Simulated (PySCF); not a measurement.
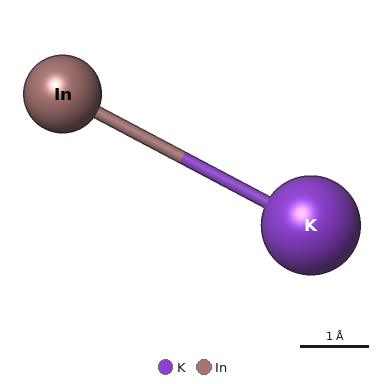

A diatomic species, drawn at its M06/3-21G (UKS) bond length. State: charge +1, doublet. Singly occupied orbitals: σ↑. Program: PySCF 2.14.0; non-relativistic.

Give the equilibrium distance, the harmonic wavenumber and the dissociation energy to ground-configuration atoms with HF/3-21G (UHF); M06/3-21G (UKS).

The species is InK⁺.

```
          level  r_e (Å)  ω_e (cm⁻¹)  D_e (eV)
 HF/3-21G (UHF)    4.278          65      0.54
M06/3-21G (UKS)    4.199          61      0.73
```
